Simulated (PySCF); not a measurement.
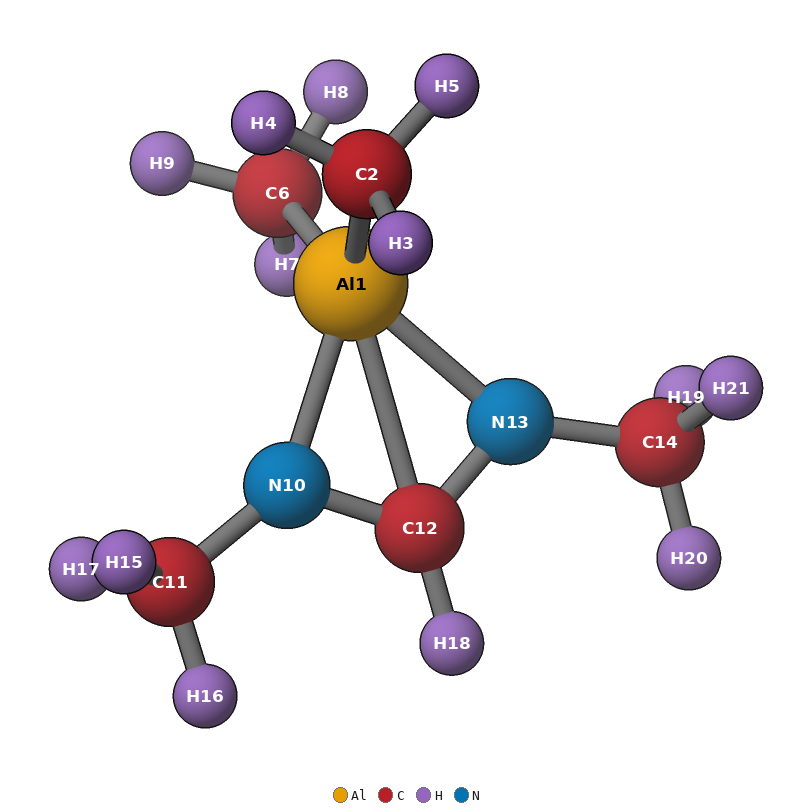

The geometry was computed by an optimisation with PBE0-D3(BJ)/def2-SVP. No frequency run is at hand to confirm it as a minimum. Method: B3LYP/pcJ-1 indirect spin-spin coupling, non-relativistic, gas phase (PySCF 2.14.0). Isotopes: 27Al, 13C, 1H, 15N.

Give the spin–spin coupling constants of these pairs, with the number of bonds between them: C2/N13, N10/H16, N13/H21, N13/H18, C11/N13.

```
    pair  bonds apart  J (Hz)
 C2, N13            2    −2.1
N10, H16            2     1.7
N13, H21            2    −0.6
N13, H18            2    −1.0
C11, N13            3    −4.0
```

The B3LYP/pcJ-1 indirect spin-spin coupling run behind this (21 atoms in its input) took 2 min (wall time) on 2 threads of Intel Xeon Platinum 8259CL, with a peak memory of 1.9 GiB. The host was shared with other jobs.
